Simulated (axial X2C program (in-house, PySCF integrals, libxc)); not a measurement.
## Relativistic diatomic calculation, with input and output: IrSi

IrSi, single determinant with Ω = 5/2. Computed at this level: PBE0, two-component X2C with atomic mean-field Coulomb and Gaunt terms, Ir dyall-cv3z, Si dyall-v3z (cores contracted) (axial X2C program (in-house, PySCF integrals, libxc)).

Key numbers:

- outcome: converged
- bond length rₑ: 2.090 Å
- ωₑ: 548.0 cm⁻¹
- energy at the minimum: −18120.19285 hartree
- depth below the fragments: 4.72 eV
- hardware: 1 thread of Arm Neoverse V2, 24 GiB of memory available, shared host
- wall time: 6.1 s

Notes:

To bear in mind: 5 of the 10 points asked for were kept.

The input:
```
{"zs": [77, 14], "q": 0, "bas": ["dyall-cv3z", "dyall-v3z"], "levels": ["PBE0", "HF", "PBEsol"], "cc": true, "r0": 2.38, "thr": -2.0, "nmax": 90, "npts": 10, "nst": 2, "ntry": 6}
```

The line is the task of a batch: nuclear charges, charge, bases, the levels to run, a first guess of the distance and further settings. This report covers PBE0 with spin-orbit coupling. The log is that of the reference distance 2.096 Å, started from orbitals converged before.

Launched within a batch (the task file carries these settings):
```bash
python <driver script> task.json out
```

Log:
```
two-component X2C + atomic mean field  PBE0
basis functions 224  fitting functions 1180  grid points 5078
iter        total energy     max residual
   1     -18120.192836564     7.82e-06
   2     -18120.192836577     1.13e-05
   3     -18120.192836581     7.01e-06
   4     -18120.192836591     6.51e-06
   5     -18120.192836597     2.02e-06
   6     -18120.192836598     9.93e-07
converged
one-electron -25378.75438316  Coulomb 7376.18541576  exact exchange -91.91393922  xc functional -281.70363073  nuclear repulsion 272.16270676  atomic mean-field constant -16.16900601
```

The points of the curve:

| R (Å) | E (hartree) | dipole (D; origin at the first atom, positive when the second is positive) | highest filled (eV) | lowest empty (eV) |
| --- | --- | --- | --- | --- |
| 1.970 | −18120.184200 | 0.02 | −5.88 | −2.89 |
| 2.033 | −18120.191083 | 0.08 | −5.87 | −2.79 |
| 2.096 | −18120.192837 | 0.15 | −5.85 | −2.71 |
| 2.169 | −18120.190099 | 0.23 | −5.83 | −2.75 |
| 2.243 | −18120.183695 | 0.31 | −5.80 | −2.85 |

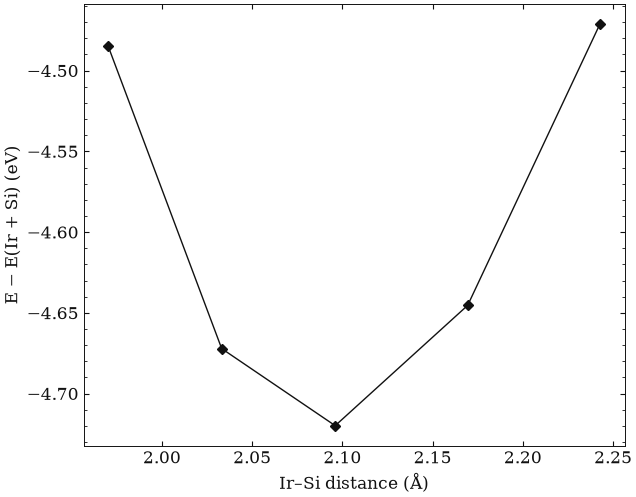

Energy at 5 bond lengths, for one set of occupations held fixed; the line joins the points. A polynomial of degree 3 through 5 points gives rₑ = 2.090 Å, ωₑ = 548.0 cm⁻¹ and Bₑ = 0.1579 cm⁻¹. The minimum lies 4.72 eV below Ir + Si, each computed as one determinant at the same level.

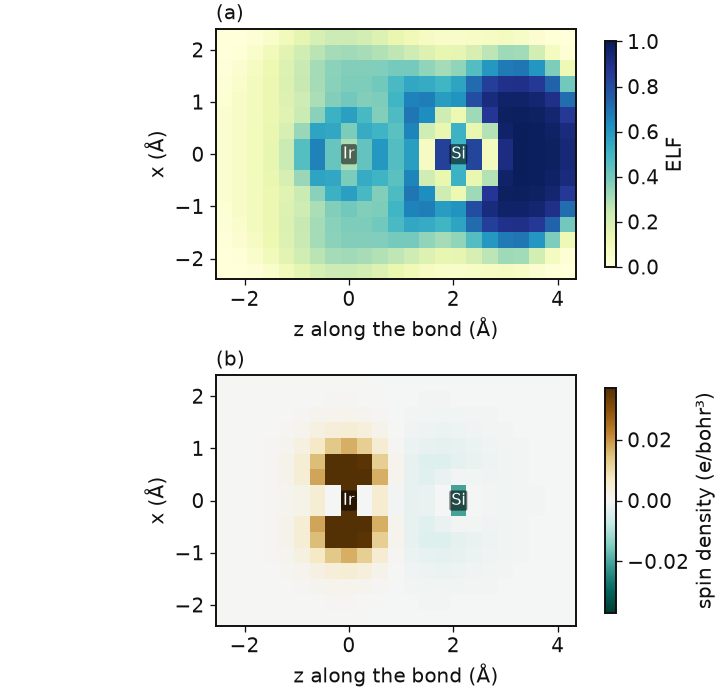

(a) electron localisation function; (b) spin density, in a plane that holds the axis, at 2.10 Å, on points 0.3 Å apart (one half computed, the other mirrored); the structure near the nuclei is finer than these points.

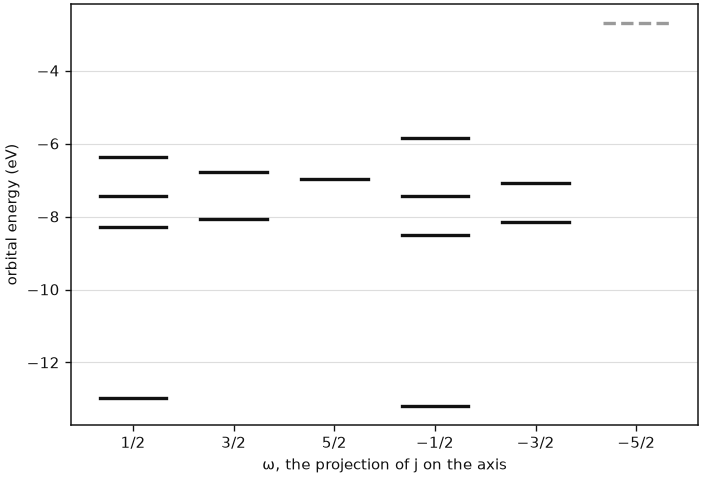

Orbital energies near the frontier at 2.10 Å, filled (solid) and empty (dashed). The highest filled spinor (−1/2; 44 % Ir s, 28 % Si p) lies at −5.85 eV, the lowest empty one (−5/2; 98 % Ir d) at −2.71 eV.
